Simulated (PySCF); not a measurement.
# C3H8O2Si: the cost of one run

Programs: PySCF 2.14.0, with density-fitted response routines of our own. Each step states its level of theory. These are calculated values for one molecule in the gas phase, unless marked as measured. Atoms count from 0, in the outputs and in this text.

## (1) Starting geometry

14 atoms, charge 0, multiplicity 1; geometry from: GFN2-xTB. The atoms were then displaced at random by about 0.01 Å, so the start is not that level's minimum.

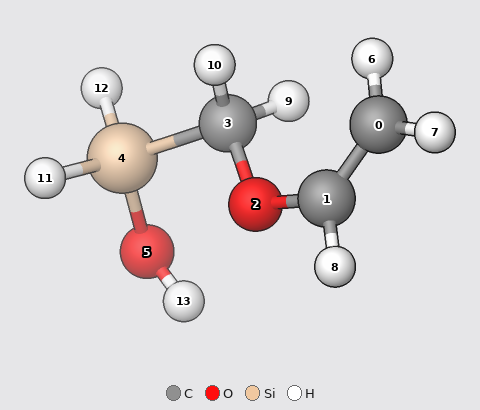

The starting geometry (carbon grey, oxygen red, silicon light orange, hydrogen white), atoms numbered.

## (2) Geometry optimisation at PBE0-D3(BJ)/def2-SVP

Job settings and geometry (Å):

```
{"job": {"xc": "PBE0", "basis": "def2-SVP", "d3": "d3bj", "grid": 1, "shake": 0.01, "kind": "geom"}, "charge": 0, "multiplicity": 1}
C     -2.528010    -0.064070     0.567530
C     -1.578790     0.700860     1.057960
O     -0.257770     0.559210     0.893710
C      0.261250    -0.539090     0.127240
Si     2.131240    -0.446140     0.236110
O      2.619630     1.034370    -0.232600
H     -2.368100    -0.897910    -0.061920
H     -3.555880     0.209530     0.775320
H     -1.774390     1.571260     1.706110
H     -0.144200    -0.456010    -0.887510
H     -0.175740    -1.478970     0.548900
H      2.507890    -0.690410     1.646330
H      2.733590    -1.330920    -0.718550
H      2.122120     1.813230     0.036070
```

Launch:

```console
OMP_NUM_THREADS=1 python probes_run.py task.json out
```

This one command runs all jobs of the session in turn.

**Question.** How long does this first job take on 1 thread of Arm Neoverse V1, shared host, and how much memory does it need?

About 47 s, with a peak of 0.49 GiB.
